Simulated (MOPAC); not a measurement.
# Excited-state calculation, with input and output: CH₆FNOSi (part 1 of 2)

The run: excited-state calculation of CH₆FNOSi, SMILES NCO[SiH2]F. Method and program: INDO/S, RHF (MOPAC 23.2.5).

The geometry was optimised with PM6.

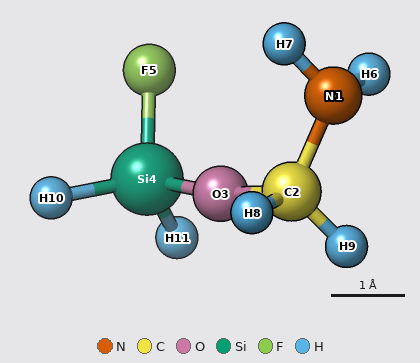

*The input geometry (ball-and-stick view, seen at a tilt; atoms are numbered from 1 in the order of the input).*

Bond lengths as drawn: C–H 1.11 Å, C–N 1.45 Å, C–O 1.43 Å, F–Si 1.58 Å, H–N 1.02 Å, H–Si 1.44 Å and O–Si 1.56 Å.

Input (ch6fnosi.mop)
```
MAXCI=100 CIS WRTCI=12 C.I.=10 1SCF INDO AUX(PRECISION=9) THREADS=1
excited of CH6FNOSi
NCO[SiH2]F
N     -0.433109 +1     1.404968 +1    -1.203432 +1
C     -0.771543 +1     0.005098 +1    -1.020889 +1
O     -0.090761 +1    -0.526319 +1     0.123459 +1
Si     0.749590 +1    -0.882982 +1     1.385824 +1
F      1.581871 +1     0.377871 +1     1.843896 +1
H     -0.717487 +1     1.992546 +1    -0.424357 +1
H      0.555518 +1     1.559974 +1    -1.381622 +1
H     -0.431704 +1    -0.618646 +1    -1.877879 +1
H     -1.854720 +1    -0.134972 +1    -0.806358 +1
H      1.694708 +1    -1.911499 +1     1.032106 +1
H     -0.153065 +1    -1.210058 +1     2.460320 +1
```

Run on 1 thread of Intel Xeon (Sapphire Rapids), 16 GiB of memory available, shared host.

Launched with:
```bash
mopac ch6fnosi.mop
```

Log
```
MOPAC v23.2.5
INDO CALCULATION RESULTS

 *  INDO       - The INDO Hamiltonian to be used
 *  MAXCI =  100 maximum CI states computed
 *  WRTCI =   12 maximum CI states printed
 *  CIS        - C.I. USES 1 ELECTRON EXCITATIONS ONLY
 *  C.I.=10    - 10 M.O.S TO BE USED IN C.I.
 *  1SCF       - DO 1 SCF AND THEN STOP
 *  THREADS=1  - MULTI-THREADING NOT USED
 *  AUX        - OUTPUT AUXILIARY INFORMATION
 *  WARNING: Specified print options may not behave as expected with INDO
MAXCI=100 CIS WRTCI=12 C.I.=10 1SCF INDO AUX(PRECISION=9) THREADS=1
 excited of CH6FNOSi
 NCO[SiH2]F
   ATOM   CHEMICAL          X               Y               Z
  NUMBER   SYMBOL      (ANGSTROMS)     (ANGSTROMS)     (ANGSTROMS)

     1       N         -0.43310900  *   1.40496800  *  -1.20343200  *
     2       C         -0.77154300  *   0.00509800  *  -1.02088900  *
     3       O         -0.09076100  *  -0.52631900  *   0.12345900  *
     4      Si          0.74959000  *  -0.88298200  *   1.38582400  *
     5       F          1.58187100  *   0.37787100  *   1.84389600  *
     6       H         -0.71748700  *   1.99254600  *  -0.42435700  *
     7       H          0.55551800  *   1.55997400  *  -1.38162200  *
     8       H         -0.43170400  *  -0.61864600  *  -1.87787900  *
     9       H         -1.85472000  *  -0.13497200  *  -0.80635800  *
    10       H          1.69470800  *  -1.91149900  *   1.03210600  *
    11       H         -0.15306500  *  -1.21005800  *   2.46032000  *

          CARTESIAN COORDINATES

    NO.       ATOM           X           Y           Z

     1         N         -0.4331      1.4050     -1.2034
     2         C         -0.7715      0.0051     -1.0209
     3         O         -0.0908     -0.5263      0.1235
     4        Si          0.7496     -0.8830      1.3858
     5         F          1.5819      0.3779      1.8439
     6         H         -0.7175      1.9925     -0.4244
     7         H          0.5555      1.5600     -1.3816
     8         H         -0.4317     -0.6186     -1.8779
     9         H         -1.8547     -0.1350     -0.8064
    10         H          1.6947     -1.9115      1.0321
    11         H         -0.1531     -1.2101      2.4603

           Empirical Formula: C H6 N O Si F  =    11 atoms

      MOLECULAR POINT GROUP   :   Cs

      RHF CALCULATION, NO. OF DOUBLY OCCUPIED LEVELS = 16

 Summary of symmetry occupancy in each shell:

 SHELL
    1   16
    v   10
 TOTAL  26

                     MOLECULAR ORBITALS

    ROOT NO.    1           2           3           4           5           6

           -44.17675   -42.45098   -36.09088   -26.35977   -21.18307   -20.17728

  S  N   1   0.31278    -0.29242     0.59121    -0.24945     0.00235     0.00013
 PX  N   1   0.01465    -0.01033     0.02632    -0.13080    -0.17816     0.42889
 PY  N   1  -0.08228     0.07056    -0.03044    -0.24364    -0.23162    -0.14613
 PZ  N   1   0.05655    -0.04572     0.04888    -0.06364    -0.13279    -0.32281

  S  C   2   0.36187    -0.30798     0.08613     0.51028     0.14309     0.00007
 PX  C   2   0.08874    -0.06510    -0.03338    -0.08116    -0.21383     0.36404
 PY  C   2   0.03032    -0.03848     0.27339    -0.14113     0.17868    -0.12343
 PZ  C   2   0.10393    -0.06928    -0.16759    -0.04363    -0.36571    -0.27421

  S  O   3   0.49795    -0.32386    -0.55832    -0.19748    -0.11829    -0.00024
 PX  O   3  -0.01412     0.04328    -0.00766    -0.20755     0.20612     0.16837
 PY  O   3   0.06020    -0.03166     0.04082     0.07339    -0.18411    -0.05735
 PZ  O   3  -0.04743     0.07108    -0.02770    -0.30775     0.35619    -0.12660

  S Si   4   0.28939     0.12021    -0.16930    -0.24776     0.43854    -0.00141
 PX Si   4   0.01100     0.17517     0.12711     0.11962    -0.05792     0.07716
 PY Si   4   0.17072     0.15809    -0.00291    -0.01040    -0.09730    -0.02671
 PZ Si   4  -0.06940     0.14893     0.16648     0.15878    -0.02784    -0.06072

  S  F   5   0.53591     0.72851     0.09444     0.08614    -0.14278    -0.00057
 PX  F   5  -0.05090    -0.04886     0.00705     0.03760    -0.08810     0.03646
 PY  F   5  -0.06292    -0.08448    -0.00945     0.01267    -0.14405    -0.01429
 PZ  F   5  -0.03495    -0.02178     0.01384     0.04215    -0.04358    -0.03065

  S  H   6   0.13740    -0.12428     0.25993    -0.20211    -0.12524    -0.33849

  S  H   7   0.13751    -0.12414     0.25981    -0.20220    -0.12486     0.33819

  S  H   8   0.12607    -0.10998     0.02428     0.30059     0.16211     0.29315

  S  H   9   0.12594    -0.11011     0.02437     0.30090     0.16137    -0.29322

  S  H  10   0.05036     0.02268    -0.03787    -0.07680     0.23211     0.05397

  S  H  11   0.05042     0.02266    -0.03764    -0.07733     0.23168    -0.05722

    ROOT NO.    7           8           9          10          11          12

           -18.60914   -17.99326   -16.95043   -16.73595   -14.96936   -14.56300

  S  N   1   0.01273     0.04003     0.00027     0.01261    -0.00031     0.03092
 PX  N   1  -0.15223     0.06956    -0.15236    -0.05234     0.32673    -0.03755
 PY  N   1  -0.33482     0.39716     0.05412    -0.23296    -0.11029     0.03627
 PZ  N   1  -0.04910    -0.08596     0.11357     0.03902    -0.24504    -0.07246

  S  C   2  -0.00323     0.00608    -0.00006    -0.01705     0.00017    -0.02813
 PX  C   2   0.01998    -0.26198     0.01498     0.17226    -0.31628    -0.08151
 PY  C   2   0.33109    -0.34117    -0.00774     0.21210     0.10675     0.00244
 PZ  C   2  -0.12170    -0.19403    -0.01561     0.13229     0.23774    -0.10308

  S  O   3   0.09483     0.00616     0.00037     0.00226    -0.00016     0.11340
 PX  O   3   0.19998    -0.01474     0.18666    -0.09036    -0.26089     0.08817
 PY  O   3   0.03081    -0.32894    -0.06484     0.01005     0.09013    -0.06220
 PZ  O   3   0.25152     0.12790    -0.13673    -0.12863     0.19728     0.14866

  S Si   4  -0.29814    -0.06512    -0.00434     0.11341     0.00008    -0.14940
 PX Si   4  -0.17112    -0.15406     0.38196    -0.04555    -0.01202    -0.00250
 PY Si   4   0.15389    -0.17422    -0.12755    -0.40714     0.00565     0.18129
 PZ Si   4  -0.29248    -0.12509    -0.29683     0.11186     0.00981    -0.09112

  S  F   5   0.16611     0.17927    -0.00553     0.12519    -0.00053    -0.00157
 PX  F   5   0.08761     0.25616     0.46528     0.45731     0.32141     0.26352
 PY  F   5   0.41943     0.41971    -0.19395     0.22003    -0.12168    -0.57405
 PZ  F   5  -0.08955     0.11624    -0.38908     0.44195    -0.26169     0.61757

  S  H   6  -0.13059     0.12505     0.12443    -0.06840    -0.28565    -0.00615

  S  H   7  -0.13195     0.12433    -0.12326    -0.07086     0.28612    -0.00142

  S  H   8  -0.06520     0.21023     0.02138    -0.14623    -0.30551     0.03105

  S  H   9  -0.06426     0.21016    -0.01784    -0.14700     0.30642     0.03655

  S  H  10  -0.26104     0.00345     0.31906     0.24519    -0.01489    -0.20081

  S  H  11  -0.25791    -0.00469    -0.33710     0.22245     0.01427    -0.19968

    ROOT NO.   13          14          15          16          17          18

           -13.46580   -11.22312    -9.89847    -9.63621     1.19704     3.52543

  S  N   1  -0.00183    -0.23808     0.00527    -0.20280     0.00216    -0.09218
 PX  N   1  -0.10711     0.31250     0.02714     0.35634    -0.01755    -0.01683
 PY  N   1   0.03944    -0.01004    -0.00746    -0.27324     0.02827     0.14455
 PZ  N   1   0.08371     0.41807    -0.03982     0.59631    -0.03606    -0.08774

  S  C   2   0.00084     0.07879    -0.00087     0.03809     0.09588     0.49177
 PX  C   2   0.18941    -0.07637    -0.15536     0.00380     0.07232     0.10629
 PY  C   2  -0.06767    -0.08171     0.05143     0.11931    -0.04893    -0.10605
 PZ  C   2  -0.14482    -0.05801     0.11978    -0.04444     0.11802     0.18909

  S  O   3  -0.00096    -0.12578    -0.00080    -0.02387    -0.23112    -0.35250
 PX  O   3  -0.11187     0.34601     0.66275    -0.17116    -0.06441     0.00380
 PY  O   3   0.04801     0.62133    -0.22262    -0.56814    -0.01150    -0.09826
 PZ  O   3   0.08944     0.16128    -0.50343     0.00819    -0.07718     0.05384

  S Si   4   0.00065     0.08176     0.00167    -0.01752     0.67006    -0.03227
 PX Si   4  -0.30021    -0.03914    -0.11072    -0.03380    -0.02950    -0.22798
 PY Si   4   0.11329     0.01941     0.04211     0.01596    -0.03823     0.26358
 PZ Si   4   0.23150    -0.06677     0.08654    -0.04428    -0.01947    -0.42386

  S  F   5   0.00004    -0.01707    -0.00075     0.01502    -0.09651     0.00901
 PX  F   5   0.47667     0.11617     0.06345    -0.04353     0.09257     0.01719
 PY  F   5  -0.17912     0.08572    -0.01962    -0.07780     0.12870    -0.04792
 PZ  F   5  -0.36629     0.11274    -0.04524    -0.02203     0.05665     0.04571

  S  H   6   0.10482     0.10307    -0.05003     0.07956    -0.00974     0.02770

  S  H   7  -0.10265     0.10511     0.04562     0.08077    -0.00982     0.02756

  S  H   8   0.19502     0.11641    -0.19497    -0.00201    -0.04078    -0.27082

  S  H   9  -0.19102     0.12300     0.19276     0.00302    -0.04104    -0.27109

  S  H  10  -0.35262     0.04830    -0.22852    -0.06164    -0.45296     0.18785

  S  H  11   0.35397     0.03892     0.23297    -0.04760    -0.45290     0.18736

    ROOT NO.   19          20          21          22          23          24

             4.12921     4.69258     5.72461     6.20102     6.97806     8.48398

  S  N   1  -0.00018    -0.22941    -0.08218     0.47924     0.00013    -0.00020
 PX  N   1  -0.00286    -0.00240    -0.02385     0.21882     0.00307    -0.51760
 PY  N   1   0.00124     0.13064    -0.00742     0.05084    -0.00102     0.17602
 PZ  N   1   0.00215    -0.06234    -0.02805     0.26857    -0.00214     0.38914

  S  C   2  -0.00014     0.41746     0.02607     0.10171     0.00008     0.00005
 PX  C   2  -0.01056    -0.19057    -0.08690    -0.18786     0.54587     0.04986
 PY  C   2   0.00396     0.07535     0.04995    -0.30186    -0.18572    -0.01667
 PZ  C   2   0.00851    -0.28714    -0.13598    -0.11261    -0.41134    -0.03726

  S  O   3  -0.00030     0.22090     0.10950     0.04649     0.00019    -0.00005
 PX  O   3  -0.08145     0.08956    -0.05424     0.02904    -0.03938    -0.00958
 PY  O   3   0.03074     0.02385    -0.07962     0.02251     0.01331     0.00323
 PZ  O   3   0.06279     0.10376    -0.03162     0.02831     0.02963     0.00731

  S Si   4   0.00006    -0.07855     0.12063    -0.00239     0.00017    -0.00005
 PX Si   4   0.56733     0.12185     0.41609     0.06315     0.01467    -0.00316
 PY Si   4  -0.21467    -0.32299     0.65226     0.02429    -0.00418     0.00099
 PZ Si   4  -0.43891     0.31505     0.21865     0.06921    -0.01038     0.00235

  S  F   5  -0.00011     0.04460    -0.23877    -0.01769    -0.00039     0.00002
 PX  F   5  -0.05705    -0.06067     0.22342     0.01426    -0.00085    -0.00026
 PY  F   5   0.02181    -0.03688     0.33906     0.03173     0.00100    -0.00004
 PZ  F   5   0.04430    -0.06031     0.12263     0.00296     0.00113     0.00021

  S  H   6  -0.00163     0.15336     0.07416    -0.45208     0.05351    -0.52189

  S  H   7   0.00188     0.15343     0.07448    -0.45163    -0.05376     0.52218

  S  H   8   0.01682    -0.35081    -0.06294    -0.19301    -0.49492    -0.01244

  S  H   9  -0.01606    -0.35047    -0.06477    -0.19353     0.49453     0.01266

  S  H  10  -0.45876    -0.12554     0.10809    -0.00269    -0.00754     0.00149

  S  H  11   0.45931    -0.12475     0.10772    -0.00233     0.00791    -0.00152

    ROOT NO.   25          26

            10.17402    12.22373

  S  N   1  -0.04927     0.06479
 PX  N   1   0.19148    -0.11656
 PY  N   1   0.52478    -0.29714
 PZ  N   1   0.01722    -0.02074

  S  C   2   0.19263     0.06080
 PX  C   2   0.31791     0.18206
 PY  C   2   0.46502    -0.42569
 PZ  C   2   0.21231     0.43408

  S  O   3  -0.00262    -0.05945
 PX  O   3   0.12984     0.28814
 PY  O   3  -0.11941    -0.17999
 PZ  O   3   0.22540     0.46241

  S Si   4  -0.05354    -0.10240
 PX Si   4   0.13079     0.19802
 PY Si   4  -0.01564    -0.06101
 PZ Si   4   0.17739     0.28600

  S  F   5  -0.01840    -0.01877
 PX  F   5   0.01209     0.01053
 PY  F   5   0.03454     0.03902
 PZ  F   5  -0.00134    -0.00552

  S  H   6  -0.21251     0.08613

  S  H   7  -0.21281     0.08612

  S  H   8   0.17244     0.01603

  S  H   9   0.17245     0.01602

  S  H  10  -0.01595    -0.02878

  S  H  11  -0.01616    -0.02872

 Reference determinate nber   1 is ALPHA 1 -  16
 SINGLE excitations FROM orbs  12 to  16 INTO orbs  17 to  21

 CI excitations=   26:        = 26
 The lowest   26 spin-adapted configurations of multiplicity=  1
     sym   eV   cm**-1 -dets- dipole oscilator X FRAG ....Excitations named from first reference determinate
                       tot  #  Debye  strength
```

The MOPAC run behind this (11 atoms in its input) took 0.04 s on one thread of Intel Xeon Platinum 8488C (Sapphire Rapids). The machine was shared, so the time is rough.
